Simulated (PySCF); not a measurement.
C₅H₁₀NPSi₂

```xyz
19

C    -2.7128   -0.4712    1.5983
C    -2.0362   -0.5679    0.6151
C    -1.2262   -0.6360   -0.5798
C    -2.0490   -0.2384   -1.8082
Si    0.3263    0.4820   -0.3417
C     1.2597    0.3121   -1.9593
N     1.8650    0.1892   -2.9251
Si    1.6836   -0.2048    1.4269
P     3.7197    0.7220    1.4518
H    -3.3180   -0.4108    2.4529
H    -0.8978   -1.6757   -0.7017
H    -1.4418   -0.3069   -2.7084
H    -2.9103   -0.8956   -1.9185
H    -2.4116    0.7827   -1.7131
H    -0.1029    1.8929   -0.3644
H     1.0738    0.1387    2.7168
H     1.9182   -1.6550    1.4142
H     3.2779    2.0172    1.2467
H     3.9724    0.5347    0.1053
```

Geometry: GFN2-xTB.

Computed with PBE0/pcSseg-1, SCF density, gas phase, non-relativistic in PySCF 2.14.0.

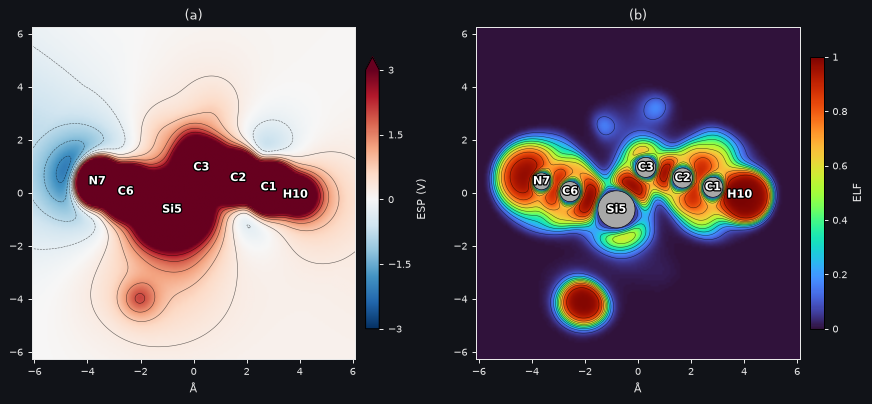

Figure 1. (a) electrostatic potential; (b) ELF on the plane of atoms C3, Si5 and C6. Grey discs cover the atomic cores in the ELF map.

> What does the map show?

- The section cuts through C, Si, N and H sites.
- C–N (1.15 Å): the ELF peaks at about 0.85 between the atoms; a multiple bond.
- C–C (1.20 Å): the ELF peaks at about 0.85 between the atoms (a short, multiple covalent bond).
- C–Si (1.88 Å): the ELF peaks at about 1 between the atoms, as expected for localised, covalent bonding.
- C–H (1.05 Å): the ELF climbs to about 1 towards the hydrogen, as it does in any bond to H; an ordinary covalent bond to hydrogen.
- C–Si (1.93 Å): the ELF peaks at about 0.95 between the atoms; localised, covalent bonding.
- The ELF also peaks beside N7, away from the bonds: lone-pair regions.
- In this plane, outside the dense part of the molecule, the potential is most negative (−2.1 V) near N7.

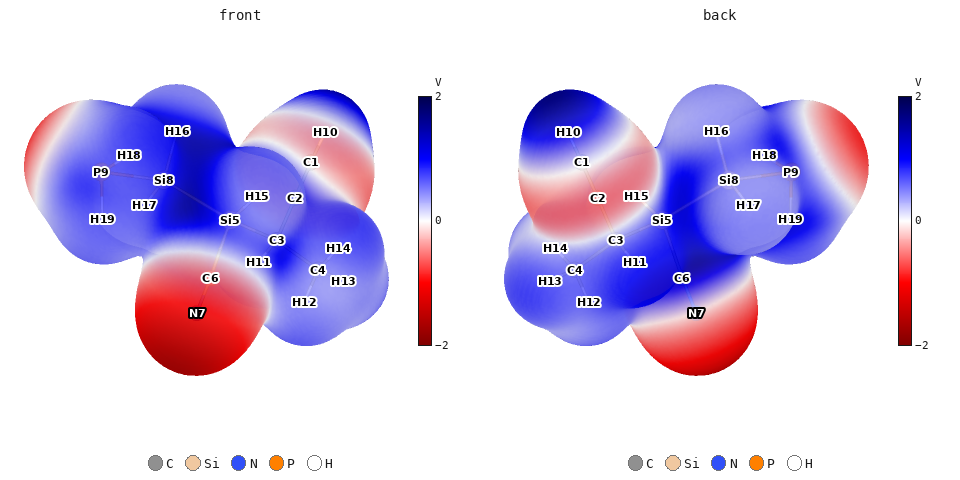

Figure 2. The molecular electrostatic potential painted on the density surface at 0.002 e/bohr³, seen from the front and from behind; red is negative and blue positive.

> Where is the surface potential most negative and most positive?

The most negative region (about −1.7 V, or −39 kcal/mol for a unit charge) lies over N7, the most positive (about +1.6 V, or +37 kcal/mol for a unit charge) over H10. N7 is a likely acceptor of a hydrogen bond.

> How polar is the molecule by this calculation?

Its dipole moment is 3.12 D.

Timing: the PBE0/pcSseg-1 NMR shielding run behind this (19 atoms in its input) needed 82 s (wall time) on one thread of Arm Neoverse V1, with a peak memory of 0.98 GiB. The host was shared with other jobs, which can slow a run.
